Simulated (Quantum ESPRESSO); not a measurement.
## Carriers in KZnCl3 (invented, perovskite type)

Aim: where do the bands of KZnCl3 (invented, perovskite type) have their extrema, how heavy are electrons and holes, and what Seebeck coefficient follows?

Program: Quantum ESPRESSO 7.5. Level of theory: DFT PBEsol, scalar-relativistic, plane waves, GBRV ultrasoft pseudopotentials. Results are calculated unless marked as measured.

### 1. Starting point

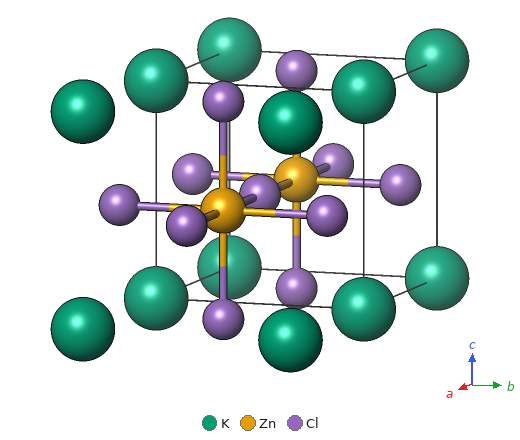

The starting structure, seen slightly off an axis (potassium teal, zinc orange, chlorine purple). 2×1×1 cells are drawn. Some periodic images of atoms are drawn too.

### 2. A first look on a coarse mesh

A cheap first run: it tells metal from semiconductor and sets the mesh and the occupations of what follows.

probe.in reads:

```
 &control
    calculation='scf',
    prefix='x',
    outdir='./tmp',
    pseudo_dir='./pseudo',
    tprnfor=.true.,
    tstress=.true.,
    verbosity='high',
 /
 &system
    ibrav=0,
    nat=5,
    ntyp=3,
    ecutwfc=45.0,
    ecutrho=270.0,
    occupations='smearing',
    smearing='gaussian',
    degauss=0.01,
 /
 &electrons
    conv_thr=1.0d-07,
    mixing_beta=0.7,
    electron_maxstep=100,
 /
ATOMIC_SPECIES
 K      39.0983  K.upf
 Zn     65.3800  Zn.upf
 Cl     35.4500  Cl.upf
CELL_PARAMETERS angstrom
     5.100000000    0.000000000    0.000000000
     0.000000000    5.100000000    0.000000000
     0.000000000    0.000000000    5.100000000
ATOMIC_POSITIONS crystal
 K      0.000000000   0.000000000   0.000000000
 Zn     0.500000000   0.500000000   0.500000000
 Cl     0.500000000   0.500000000   0.000000000
 Cl     0.500000000   0.000000000   0.500000000
 Cl     0.000000000   0.500000000   0.500000000
K_POINTS automatic
 4 4 4 0 0 0
```

On the command line:

```console
OMP_NUM_THREADS=1 mpirun -n 4 pw.x -nk 4 -in probe.in > probe.out
```

Output:

```text
Program PWSCF v.7.5

     This program is part of the open-source Quantum ESPRESSO suite
     for quantum simulation of materials; please cite
         "P. Giannozzi et al., J. Phys.:Condens. Matter 21 395502 (2009);
         "P. Giannozzi et al., J. Phys.:Condens. Matter 29 465901 (2017);
         "P. Giannozzi et al., J. Chem. Phys. 152 154105 (2020);
     in publications or presentations arising from this work. More details at

     Message from routine setup:
     using ibrav=0 with symmetry is DISCOURAGED, use correct ibrav instead

     G-vector sticks info
     --------------------
     sticks:   dense  smooth     PW     G-vecs:    dense   smooth      PW
     Sum        2001    1321    385                67283    36377    5743

     Using Slab Decomposition

     bravais-lattice index     =            0
     lattice parameter (alat)  =       9.6376  a.u.
     unit-cell volume          =     895.1733 (a.u.)^3
     number of atoms/cell      =            5
     number of atomic types    =            3
     number of electrons       =        50.00
     number of Kohn-Sham states=           30
     kinetic-energy cutoff     =      45.0000  Ry
     charge density cutoff     =     270.0000  Ry
     scf convergence threshold =      1.0E-07
     mixing beta               =       0.7000
     number of iterations used =            8  plain     mixing
     Exchange-correlation= SLA  PW   PSX  PSC
                           (   1   4  10   8   0   0   0)

     celldm(1)=   9.637603  celldm(2)=   0.000000  celldm(3)=   0.000000
     celldm(4)=   0.000000  celldm(5)=   0.000000  celldm(6)=   0.000000

     crystal axes: (cart. coord. in units of alat)
               a(1) = (   1.000000   0.000000   0.000000 )
               a(2) = (   0.000000   1.000000   0.000000 )
               a(3) = (   0.000000   0.000000   1.000000 )

     reciprocal axes: (cart. coord. in units 2 pi/alat)
               b(1) = (  1.000000  0.000000  0.000000 )
               b(2) = (  0.000000  1.000000  0.000000 )
               b(3) = (  0.000000  0.000000  1.000000 )

     PseudoPot. # 1 for K  read from file:
     ./pseudo/K.upf
     Pseudo is Ultrasoft + core correction, Zval =  9.0
     Using radial grid of  841 points,  6 beta functions with:
                l(1) =   0
                l(2) =   0
                l(3) =   1
                l(4) =   1
                l(5) =   2
                l(6) =   2
     Q(r) pseudized with  6 coefficients,  rinner =    1.500   1.500   1.500
                                                       1.500   1.500

     PseudoPot. # 2 for Zn read from file:
     ./pseudo/Zn.upf
     Pseudo is Ultrasoft, Zval = 20.0
     Using radial grid of  943 points,  6 beta functions with:
                l(1) =   0
                l(2) =   0
                l(3) =   1
                l(4) =   1
                l(5) =   2
                l(6) =   2
     Q(r) pseudized with  8 coefficients,  rinner =    1.100   1.100   1.100
                                                       1.100   1.100

     PseudoPot. # 3 for Cl read from file:
     ./pseudo/Cl.upf
     Pseudo is Ultrasoft + core correction, Zval =  7.0
     Using radial grid of  909 points,  6 beta functions with:
                l(1) =   0
                l(2) =   0
                l(3) =   1
                l(4) =   1
                l(5) =   2
                l(6) =   2
     Q(r) pseudized with  8 coefficients,  rinner =    1.300   1.300   1.300
                                                       1.300   1.300

     atomic species   valence    mass     pseudopotential
     K                 9.00    39.09830     K ( 1.00)
     Zn               20.00    65.38000     Zn( 1.00)
     Cl                7.00    35.45000     Cl( 1.00)

     48 Sym. Ops., with inversion, found

                                    s                        frac. trans.

      isym =  1     identity

 cryst.   s( 1) = (     1          0          0      )
                  (     0          1          0      )
                  (     0          0          1      )

 cart.    s( 1) = (  1.0000000  0.0000000  0.0000000 )
                  (  0.0000000  1.0000000  0.0000000 )
                  (  0.0000000  0.0000000  1.0000000 )

      isym =  2     180 deg rotation - cart. axis [0,0,1]

 cryst.   s( 2) = (    -1          0          0      )
                  (     0         -1          0      )
                  (     0          0          1      )

 cart.    s( 2) = ( -1.0000000  0.0000000  0.0000000 )
                  (  0.0000000 -1.0000000  0.0000000 )
                  (  0.0000000  0.0000000  1.0000000 )

      isym =  3     180 deg rotation - cart. axis [0,1,0]

 cryst.   s( 3) = (    -1          0          0      )
                  (     0          1          0      )
                  (     0          0         -1      )

 cart.    s( 3) = ( -1.0000000  0.0000000  0.0000000 )
                  (  0.0000000  1.0000000  0.0000000 )
                  (  0.0000000  0.0000000 -1.0000000 )

      isym =  4     180 deg rotation - cart. axis [1,0,0]

 cryst.   s( 4) = (     1          0          0      )
                  (     0         -1          0      )
                  (     0          0         -1      )

 cart.    s( 4) = (  1.0000000  0.0000000  0.0000000 )
                  (  0.0000000 -1.0000000  0.0000000 )
                  (  0.0000000  0.0000000 -1.0000000 )

      isym =  5     180 deg rotation - cart. axis [1,1,0]

 cryst.   s( 5) = (     0          1          0      )
[...]
cart.    s( 5) = (  0.0000000  1.0000000  0.0000000 )
[...]
isym =  6     180 deg rotation - cart. axis [1,-1,0]

 cryst.   s( 6) = (     0         -1          0      )
[...]
cart.    s( 6) = (  0.0000000 -1.0000000  0.0000000 )
[...]
isym =  7      90 deg rotation - cart. axis [0,0,-1]

 cryst.   s( 7) = (     0         -1          0      )
[...]
cart.    s( 7) = (  0.0000000  1.0000000  0.0000000 )
[...]
isym =  8      90 deg rotation - cart. axis [0,0,1]

 cryst.   s( 8) = (     0          1          0      )
[...]
cart.    s( 8) = (  0.0000000 -1.0000000  0.0000000 )
[...]
isym =  9     180 deg rotation - cart. axis [1,0,1]

 cryst.   s( 9) = (     0          0          1      )
[...]
cart.    s( 9) = (  0.0000000  0.0000000  1.0000000 )
[...]
isym = 10     180 deg rotation - cart. axis [-1,0,1]

[...]
k = 0.0000 0.2500 0.2500 (  4571 PWs)   bands (ev):

[...]
1.8726   5.2352   8.6317  10.0470  10.0774  10.8644

     occupation numbers
[...]
1.0000   0.0000   0.0000   0.0000   0.0000   0.0000

          k = 0.0000 0.2500-0.5000 (  4560 PWs)   bands (ev):

[...]
1.8657   6.4880   9.5660   9.7319  10.0410  10.9574

     occupation numbers
[...]
1.0000   0.0000   0.0000   0.0000   0.0000   0.0000

          k = 0.0000-0.5000-0.5000 (  4540 PWs)   bands (ev):

[...]
2.1551   7.6883   9.1683   9.1683  10.2418  10.9724

     occupation numbers
[...]
1.0000   0.0000   0.0000   0.0000   0.0000   0.0000

          k = 0.2500 0.2500 0.2500 (  4569 PWs)   bands (ev):

[...]
1.8753   5.7436   8.9394  10.1230  10.1230  10.5050

     occupation numbers
[...]
1.0000   0.0000   0.0000   0.0000   0.0000   0.0000

          k = 0.2500 0.2500-0.5000 (  4538 PWs)   bands (ev):

[...]
1.9320   6.8452   9.0674   9.5324   9.9849  10.1235

     occupation numbers
[...]
1.0000   0.0000   0.0000   0.0000   0.0000   0.0000

          k = 0.2500-0.5000-0.5000 (  4560 PWs)   bands (ev):

[...]
2.1630   7.8976   8.6526   8.6526   9.2912  10.0201

     occupation numbers
[...]
1.0000   1.0000   1.0000   1.0000   1.0000   1.0000   1.0000   1.0000
     1.0000   1.0000   1.0000   1.0000   1.0000   1.0000   1.0000   1.0000
     1.0000   0.0000   0.0000   0.0000   0.0000   0.0000

          k =-0.5000-0.5000-0.5000 (  4632 PWs)   bands (ev):

  -121.7076 -76.0522 -76.0522 -76.0522 -25.6494 -10.7890 -10.7890 -10.7890
    -9.1935  -9.1935  -9.1935  -3.3935  -3.3935  -3.0621  -3.0621  -3.0621
    -3.0249   0.4063   0.4063   0.4063   1.9425   1.9425   2.1710   2.1710
     2.1710   8.2047   8.2047   8.2047   8.7493   9.4490

     occupation numbers
     1.0000   1.0000   1.0000   1.0000   1.0000   1.0000   1.0000   1.0000
     1.0000   1.0000   1.0000   1.0000   1.0000   1.0000   1.0000   1.0000
     1.0000   1.0000   1.0000   1.0000   1.0000   1.0000   1.0000   1.0000
     1.0000   0.0000   0.0000   0.0000   0.0000   0.0000

     the Fermi energy is     2.7279 ev

!    total energy              =    -618.27381211 Ry
     estimated scf accuracy    <          9.6E-09 Ry
     smearing contrib. (-TS)   =      -0.00000000 Ry
     internal energy E=F+TS    =    -618.27381211 Ry

     The total energy is F=E-TS. E is the sum of the following terms:
     one-electron contribution =    -575.72865146 Ry
     hartree contribution      =     299.96090826 Ry
     xc contribution           =     -78.68971233 Ry
     ewald contribution        =    -263.81635657 Ry

     convergence has been achieved in   9 iterations

     negative rho (up, down):  4.366E-02 0.000E+00

     Forces acting on atoms (cartesian axes, Ry/au):

     atom    1 type  1   force =     0.00000000    0.00000000    0.00000000
     atom    2 type  2   force =     0.00000000    0.00000000    0.00000000
     atom    3 type  3   force =     0.00000000    0.00000000    0.00000000
     atom    4 type  3   force =     0.00000000    0.00000000    0.00000000
     atom    5 type  3   force =     0.00000000    0.00000000    0.00000000
     The non-local contrib.  to forces
     atom    1 type  1   force =     0.00000000    0.00000000    0.00000000
     atom    2 type  2   force =     0.00000000    0.00000000    0.00000000
     atom    3 type  3   force =     0.00000000    0.00000000    0.00000000
     atom    4 type  3   force =     0.00000000    0.00000000    0.00000000
     atom    5 type  3   force =     0.00000000    0.00000000    0.00000000
     The ionic contribution  to forces
     atom    1 type  1   force =    -0.00000000   -0.00000000   -0.00000000
     atom    2 type  2   force =     0.00000000    0.00000000    0.00000000
     atom    3 type  3   force =     0.00000000    0.00000000   -0.00000000
     atom    4 type  3   force =     0.00000000   -0.00000000    0.00000000
     atom    5 type  3   force =    -0.00000000    0.00000000    0.00000000
     The local contribution  to forces
     atom    1 type  1   force =    -0.00000000    0.00000000    0.00000000
[...]
The core correction contribution to forces
[...]
The Hubbard contrib.    to forces
[...]
atom    3 type  3   force =     0.00000000    0.00000000    0.00000000
     atom    4 type  3   force =     0.00000000    0.00000000    0.00000000
     atom    5 type  3   force =     0.00000000    0.00000000    0.00000000
     The SCF correction term to forces
     atom    1 type  1   force =     0.00000000   -0.00000000   -0.00000000
     atom    2 type  2   force =     0.00000000    0.00000000    0.00000000
     atom    3 type  3   force =    -0.00000000    0.00000000    0.00000000
     atom    4 type  3   force =    -0.00000000   -0.00000000    0.00000000
     atom    5 type  3   force =    -0.00000000   -0.00000000    0.00000000

     Total force =     0.000000     Total SCF correction =     0.000000

     Computing stress (Cartesian axis) and pressure

     negative rho (up, down):  4.366E-02 0.000E+00
          total   stress  (Ry/bohr**3)                   (kbar)     P=      -43.96
  -0.00029886   0.00000000   0.00000000          -43.96        0.00        0.00
   0.00000000  -0.00029886   0.00000000            0.00      -43.96        0.00
   0.00000000   0.00000000  -0.00029886            0.00        0.00      -43.96

     kinetic stress (kbar)  10082.39      0.00      0.00
                                0.00  10082.39      0.00
                                0.00      0.00  10082.39

     local   stress (kbar) -12359.56      0.00     -0.00
                                0.00 -12359.56      0.00
                               -0.00      0.00 -12359.56

     nonloc. stress (kbar)   4025.62      0.00      0.00
                                0.00   4025.62      0.00
                                0.00      0.00   4025.62

     hartree stress (kbar)  16431.00      0.00      0.00
                                0.00  16431.00     -0.00
                                0.00     -0.00  16431.00

     exc-cor stress (kbar)  -1848.57      0.00     -0.00
                                0.00  -1848.57     -0.00
                               -0.00     -0.00  -1848.57

     corecor stress (kbar)  -1923.75      0.00      0.00
                                0.00  -1923.75      0.00
                                0.00      0.00  -1923.75

     ewald   stress (kbar) -14451.10      0.00      0.00
                                0.00 -14451.10      0.00
                                0.00      0.00 -14451.10

     hubbard stress (kbar)      0.00      0.00      0.00
                                0.00      0.00      0.00
                                0.00      0.00      0.00

     DFT-D   stress (kbar)      0.00      0.00      0.00
[...]
XDM     stress (kbar)      0.00      0.00      0.00
[...]
dft-nl  stress (kbar)      0.00      0.00      0.00
                                0.00      0.00      0.00
                                0.00      0.00      0.00

     TS-vdW  stress (kbar)      0.00      0.00      0.00
                                0.00      0.00      0.00
                                0.00      0.00      0.00

     MDB     stress (kbar)      0.00      0.00      0.00
                                0.00      0.00      0.00
                                0.00      0.00      0.00

     3D-RISM stress (kbar)      0.00      0.00      0.00
                                0.00      0.00      0.00
                                0.00      0.00      0.00

     Writing all to output data dir ./tmp/x.save/ :
     XML data file, charge density, pseudopotentials, collected wavefunctions

   JOB DONE.
```

The job ended after 13 s (4 MPI ranks of Intel Xeon Platinum 8488C (Sapphire Rapids), shared host; peak memory 0.16 GiB).

A gap read on the k-mesh alone can miss the band edges.

This step gave:

```
free energy                  : -8412.0438 eV
energy per atom              : -1682.4088 eV
volume per atom              : 26.53 Å³
pressure                     : -4.396 GPa
gap on the ground-state mesh : 1.078 eV
```

The cell starts stretched (-4.4 GPa), and the mesh shows a gap of 1.08 eV.

(Part 1 of 6 ends here.)

[Launcher and loader lines and one remark on files are left out of these logs.]

[Logs are printed without paths, hosts, clocks, repeated set-up lines and the standing remarks that a program may print on its own settings, such as how far it seeks lower states.]

[Hosts, paths, dates, database ids (printed as entryN), source tags and the programs' standing remarks are cut or masked in the printed files.]
